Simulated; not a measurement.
# Ba on Mo(100): the work function

The potential energy of an electron, averaged over planes parallel to the surface, for a clean slab of Mo(100) and one with Ba on its upper face (PBE). Zero is each slab's Fermi level.

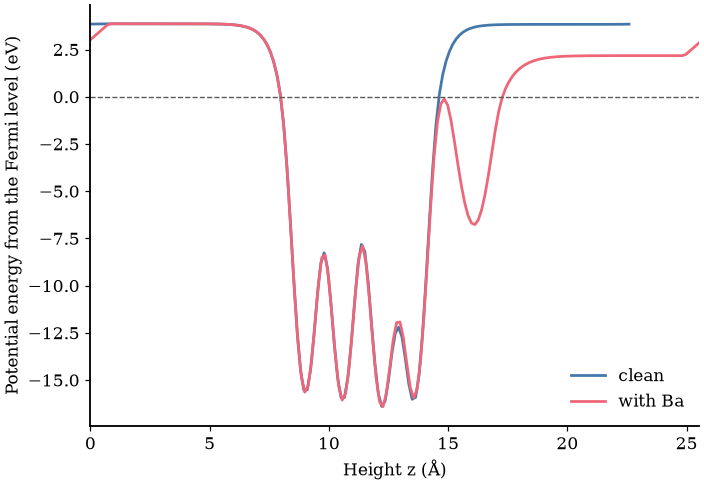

There is one Ba atom to 19.8 Å² of surface. Ba lowers the work function of the covered face from 3.83 to 2.18 eV; the bare lower face of the same slab stays at 3.86 eV. A drop means that the layer carries a dipole with its positive end outwards, of 0.18 e Å for each adsorbate. The slopes at the cell's edges are the counter-step of the dipole correction.

Values given without a source come from calculations.

Wall times of the underlying runs (PBE, cutoff 420 eV), all on 4 threads of Arm Neoverse V1, shared host:

| run | formula | atoms | k-mesh | wall time |
| --- | --- | --- | --- | --- |
| relaxation of atoms | Mo | 4 | 12×12×1 | 21 s |
| relaxation of atoms and DOS | BaMo8 | 18 | 6×6×1 | 6.7 min |
